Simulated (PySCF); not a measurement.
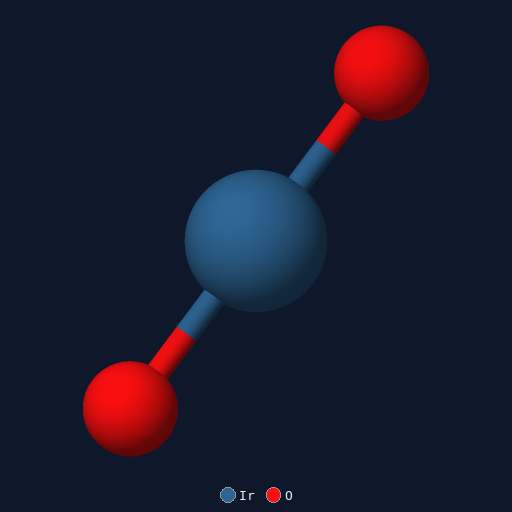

The picture shows a molecular structure as a ball-and-stick model. Every bond is drawn as one stick, whatever its order.

State: charge −1, singlet. The geometry was computed by an optimisation with B3LYP/def2-SVPD with core potentials.

> Which formula does it have?

IrO2(-), 3 atoms: 1 iridium and 2 oxygen.

> Count the bonded pairs by element.

2 Ir–O. Sticks follow a distance rule.

> What is the point group of this geometry?

D∞h.

More results for the same structure follow; atom numbers are the same in all pictures, views and colours differ.

Shape

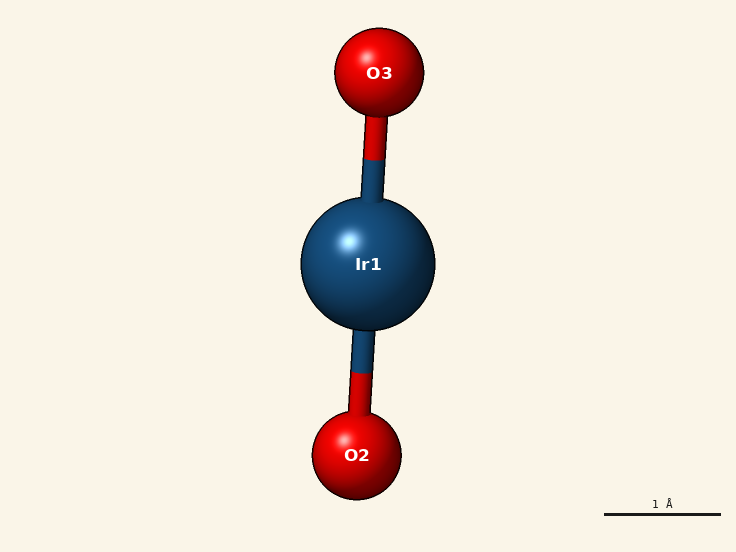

Atoms carry their numbers in the input.

Which atoms are bonded, and how long are the bonds?

```tsv
bond	length (Å)
Ir1–O2	1.728
Ir1–O3	1.728
```

Vibrations

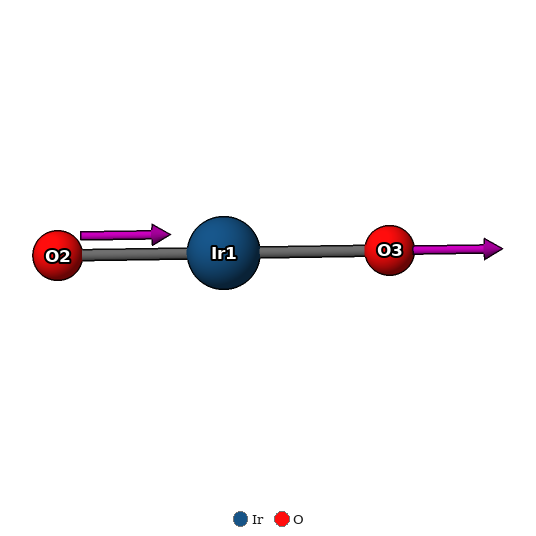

The arrows show one normal mode. Harmonic vibrations computed with RKS-based B3LYP, Ir def2-SVPD with ECP60, O def2-SVPD; scalar-relativistic core potentials; density fitting (PySCF 2.14.0) at a stationary point of the same level.

> Describe the motion.

Mostly out-of-phase stretching of 2 Ir–O bonds.

> Estimate its harmonic wavenumber.

925 cm⁻¹, symmetry σu+ in D∞h, infrared intensity 405 km/mol; it is mode 3 of 4 counted from the lowest.

Charges

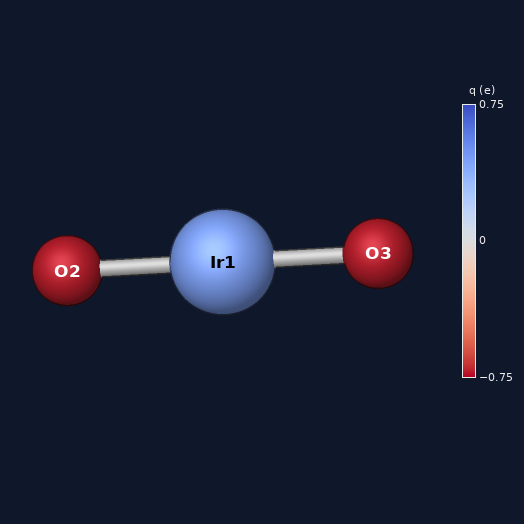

Atoms are coloured by their atomic polar tensor charges. Properties computed with RKS-based B3LYP, Ir def2-SVPD with ECP60, O def2-SVPD; scalar-relativistic core potentials; density fitting (PySCF 2.14.0).

List the atomic polar tensor charges.

| atom | value (e) |
| --- | --- |
| Ir1 | 0.42 |
| O2 | −0.71 |
| O3 | −0.71 |

Thermal motion

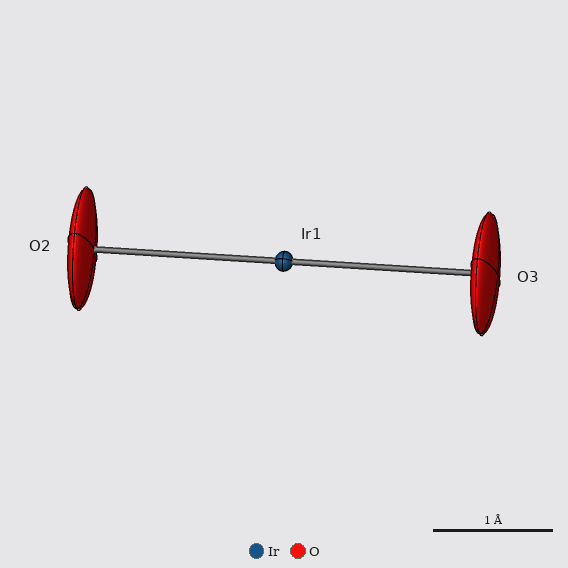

Displacement ellipsoids at the 50 % level, enlarged 2 times, from the internal vibrations of the free molecule (harmonic, no overall translation or rotation; no half-axis is drawn under 0.075 Å). Vibrations computed with RKS-based B3LYP, Ir def2-SVPD with ECP60, O def2-SVPD; scalar-relativistic core potentials; density fitting (PySCF 2.14.0). Temperature: 400 K.

Give the displacement parameters, one line for each set of equivalent atoms.

| atom | U_eq (Å²) | rms amplitudes (Å) |
| --- | --- | --- |
| Ir1 | 0.00052 | 0.004, 0.028, 0.028 |
| O2, O3 | 0.0192 | 0.033, 0.168, 0.168 |

The search tried a few shapes and spins; others may lie lower.

Time and hardware: the PySCF run behind this (3 atoms in its input) needed 4.9 s of wall time on 4 threads (processor not recorded).
